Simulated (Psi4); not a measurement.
**CH3Cl2Pb− (SMILES [CH3][Pb-]([Cl])[Cl]): revTPSSh/def2-SVP (Cholesky decomposition, core potential)**

What is the vertical ionisation energy of CH3Cl2Pb− at revTPSSh/def2-SVP (Cholesky decomposition, core potential)? 

The calculation is run with Psi4 1.11.

5 further runs of the same task are left out: 3 that didn't finish, 2 set aside as unsound or not needed.

## Step 1: The molecule

CH3Cl2Pb−: 7 atoms, total charge -1, spin state singlet. As SMILES, `[CH3][Pb-]([Cl])[Cl]`. The shape comes from GFN2-xTB, which is rough for such elements, and wasn't checked as a minimum.

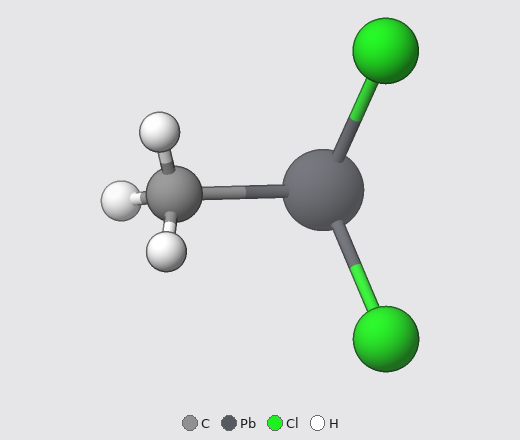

Viewed from a chosen angle; carbon grey, lead dark grey, chlorine green, hydrogen white.

## Step 2: The charge distribution at revTPSSh/def2-SVP (Cholesky decomposition, core potential)

The input, ch3cl2pb.json:

```json
{
 "schema_name": "qcschema_input",
 "schema_version": 1,
 "molecule": {
  "schema_name": "qcschema_molecule",
  "schema_version": 2,
  "symbols": ["C", "Pb", "Cl", "Cl", "H", "H", "H"],
  "geometry": [-1.95295636, -0.00321253, -0.01948308, 2.19533263, 0.00325033, -1.85758188, 3.86666311, -3.96213207, 0.54613085, 3.84636745, 3.9784782, 0.54467576, -3.36847461, -0.27355675, -1.49282695, -2.38300133, 1.76387036, 0.92823347, -2.20396868, -1.50667864, 1.35085182],
  "molecular_charge": -1,
  "molecular_multiplicity": 1
 },
 "driver": "energy",
 "model": {
  "method": "revtpssh",
  "basis": "def2-SVP"
 },
 "keywords": {
  "scf_type": "cd",
  "scf_properties": ["WIBERG_LOWDIN_INDICES", "MAYER_INDICES", "MULLIKEN_CHARGES"]
 }
}
```

Run with:

```
$ psi4 --qcschema ch3cl2pb.json -n 1 --memory 1600MB
```

stdout, cut to the lines that bear on the results:

```text
[...]
    !!!  WARNING: ECP capability is in beta. Please check occupations closely.  !!!
[...]
  Running in c1 symmetry.
[...]
  Nuclear repulsion =  280.760177241920758
[...]
  Multiplicity = 1
[...]
  Nalpha       = 33
  Nbeta        = 33
[...]
    Number of basis functions: 91
[...]
   @RKS iter   1: -1152.19201781145421   -1.46188e+00   9.15883e-03 ADIIS/DIIS
[...]
   @RKS iter   9: -1152.58301799547394   -2.76152e-08   3.82759e-07 DIIS
[...]
    Orbital Energies [Eh]
    ---------------------
    Doubly Occupied:
       1A   -101.148504     2A   -101.148325     3A     -9.967904
       4A     -9.150451     5A     -9.150271     6A     -6.882864
       7A     -6.882689     8A     -6.878705     9A     -6.878526
      10A     -6.878235    11A     -6.878050    12A     -5.243080
      13A     -3.093609    14A     -3.092963    15A     -3.086658
      16A     -0.636960    17A     -0.630995    18A     -0.627077
      19A     -0.623884    20A     -0.623441    21A     -0.552036
      22A     -0.541968    23A     -0.486047    24A     -0.291220
      25A     -0.216796    26A     -0.213354    27A     -0.127468
      28A     -0.110782    29A     -0.100007    30A     -0.087546
      31A     -0.086826    32A     -0.083162    33A     -0.036296
[...]
  @RKS Final Energy: -1152.58301799547394
   => Energetics <=
    Nuclear Repulsion Energy =            280.7601772419207578
    One-Electron Energy =               -2233.6969355709952652
    Two-Electron Energy =                 871.6212809776437780
    DFT Exchange-Correlation Energy =     -71.2675406440429811
    Empirical Dispersion Energy =           0.0000000000000000
    VV10 Nonlocal Energy =                  0.0000000000000000
    Total Energy =                      -1152.5830179954737105
[...]
 Multipole Moments:
 ------------------------------------------------------------------------------------
     Multipole            Electronic (a.u.)      Nuclear  (a.u.)        Total (a.u.)
 ------------------------------------------------------------------------------------
 L = 1.  Multiply by 2.5417464519 to convert [e a0] to [Debye]
 Dipole X            :         -6.2081564            5.5674189           -0.6407374
 Dipole Y            :         -0.0533765            0.0491352           -0.0042413
 Dipole Z            :        -57.1554736           55.4820960           -1.6733776
 Magnitude           :                                                    1.7918580
[...]
  Mulliken Charges: (a.u.)
   Center  Symbol    Alpha    Beta     Spin     Total
       1     C     3.17537  3.17537  0.00000 -0.35073
       2    PB    10.79547 10.79547  0.00000  0.40907
       3    CL     8.76360  8.76360  0.00000 -0.52721
       4    CL     8.76388  8.76388  0.00000 -0.52775
       5     H     0.51058  0.51058  0.00000 -0.02115
       6     H     0.49641  0.49641  0.00000  0.00719
       7     H     0.49471  0.49471  0.00000  0.01059
   Total alpha = 33.00000, Total beta = 33.00000, Total charge = -1.00000
  Mayer Bond Indices:
[...]
```

The result, in JSON:

```text
{
 "driver": "energy",
 "model": {
  "method": "revtpssh",
  "basis": "def2-SVP"
 },
 "success": true,
 "return_result": -1152.583017995474,
 "properties": {
  "calcinfo_nbasis": 91,
  "calcinfo_nmo": 91,
  "calcinfo_nalpha": 33,
  "calcinfo_nbeta": 33,
  "calcinfo_natom": 7,
  "nuclear_repulsion_energy": 280.76017724192076,
  "return_energy": -1152.583017995474,
  "scf_one_electron_energy": -2233.6969355709953,
  "scf_two_electron_energy": 871.6212809776438,
  "scf_xc_energy": -71.26754064404298,
  "scf_dipole_moment": [-0.6407374478656349, -0.004241328911075037, -1.6733775694981148],
  "scf_total_energy": -1152.583017995474,
  "scf_iterations": 9
 }
}
```

Run time: 8.7 s. Hardware: 1 thread of Intel Xeon 6975P-C (Granite Rapids), shared host; peak memory 0.93 GiB.

Atomic charges (e):

```csv
atom,Mulliken
C1,-0.351
Pb2,+0.409
Cl3,-0.527
Cl4,-0.528
H5,-0.021
H6,+0.007
H7,+0.011
```

## Step 3: Doublet neutral CH3Cl2Pb, same level

The input, ch3cl2pb.py:

```python
import psi4

psi4.set_memory(1600000000)
psi4.set_num_threads(1)
psi4.set_output_file('run.log', False)

mol = psi4.geometry("""
0 2
C
Pb 1 2.401028
Cl 2 2.608336 1 96.39054
Cl 2 2.608537 1 96.31221 3 -108.27755
H 1 1.090608 2 109.78694 3 -117.95111
H 1 1.085225 5 107.41968 2 122.24752
H 1 1.08465 6 107.30157 5 -115.11486
""")

psi4.set_options({
    'basis': 'def2-SVP',
    'reference': 'uks',
    'scf_type': 'cd',
})

e, wfn = psi4.energy('revtpssh', return_wfn=True)
psi4.oeprop(wfn, 'WIBERG_LOWDIN_INDICES', 'MAYER_INDICES', 'MULLIKEN_CHARGES', title='REVTPSSH')
print('E =', round(e, 9))
```

Run with:

```
$ python ch3cl2pb.py
```

run.log, cut to the lines that bear on the results:

```text
[...]
    !!!  WARNING: ECP capability is in beta. Please check occupations closely.  !!!
[...]
  Running in c1 symmetry.
[...]
  Nuclear repulsion =  280.760174042339202
[...]
  Multiplicity = 2
[...]
  Nalpha       = 33
  Nbeta        = 32
[...]
    Number of basis functions: 91
[...]
   @UKS iter   1: -1152.10294052955669   -1.38769e+00   8.45170e-03 DIIS/ADIIS
[...]
   @UKS iter  12: -1152.46231152752762   -1.98932e-08   5.76343e-07 DIIS
[...]
   @S^2 Observed:                7.593793649E-01
[...]
  @UKS Final Energy: -1152.46231152752762
   => Energetics <=
    Nuclear Repulsion Energy =            280.7601740423392016
    One-Electron Energy =               -2220.1141629404514788
    Two-Electron Energy =                 857.8690805803995545
    DFT Exchange-Correlation Energy =     -70.9774032098149519
    Empirical Dispersion Energy =           0.0000000000000000
    VV10 Nonlocal Energy =                  0.0000000000000000
    Total Energy =                      -1152.4623115275276177
[...]
 Multipole Moments:
 ------------------------------------------------------------------------------------
     Multipole            Electronic (a.u.)      Nuclear  (a.u.)        Total (a.u.)
 ------------------------------------------------------------------------------------
 L = 1.  Multiply by 2.5417464519 to convert [e a0] to [Debye]
 Dipole X            :         44.3412116          -42.9411768            1.4000348
 Dipole Y            :         32.0438597          -31.0328508            1.0110089
 Dipole Z            :         16.5635751          -17.3861707           -0.8225956
 Magnitude           :                                                    1.9128251
[...]
  Mulliken Charges: (a.u.)
   Center  Symbol    Alpha    Beta     Spin     Total
       1     C     3.38230  2.88073  0.50157 -0.26303
       2    PB    10.76966 10.54477  0.22489  0.68557
       3    CL     8.74550  8.59907  0.14643 -0.34457
       4    CL     8.74588  8.59857  0.14731 -0.34445
       5     H     0.45634  0.46752 -0.01118  0.07614
       6     H     0.45046  0.45559 -0.00513  0.09395
       7     H     0.44986  0.45376 -0.00389  0.09638
   Total alpha = 33.00000, Total beta = 32.00000, Total charge =  0.00000
  Mayer Bond Indices:
[...]
```

Standard output:

```text
E = -1152.462311528
```

It took 14 s on 1 thread of Intel Xeon 6975P-C (Granite Rapids), shared host; peak memory 0.93 GiB.

Atomic charges (e):

```csv
atom,Mulliken
C1,-0.263
Pb2,+0.686
Cl3,-0.345
Cl4,-0.344
H5,+0.076
H6,+0.094
H7,+0.096
```

## Step 4: Results

Level: revTPSSh/def2-SVP (Cholesky decomposition, core potential).

```
                                                                quantity           value
                                         singlet CH3Cl2Pb−: total energy  -1152.58302 Eh
                                          singlet CH3Cl2Pb−: HOMO energy        -0.99 eV
                                          singlet CH3Cl2Pb−: LUMO energy         3.47 eV
singlet CH3Cl2Pb−: HOMO–LUMO gap (to an unbound level, set by the basis)         4.46 eV
                                  doublet neutral CH3Cl2Pb: total energy  -1152.46231 Eh
                                 doublet neutral CH3Cl2Pb: dipole moment          4.86 D
            doublet neutral CH3Cl2Pb: HOMO energy (highest over α and β)        -7.09 eV
             doublet neutral CH3Cl2Pb: LUMO energy (lowest over α and β)        -5.57 eV
                                          doublet neutral CH3Cl2Pb: ⟨S²⟩           0.759
                     vertical detachment energy (to the doublet neutral)        3.285 eV
```

**Reading.** Removing an electron at fixed nuclei costs 3.28 eV (76 kcal/mol). The negative HOMO energy of the first species, 0.99 eV, lies 2.30 eV below that difference.
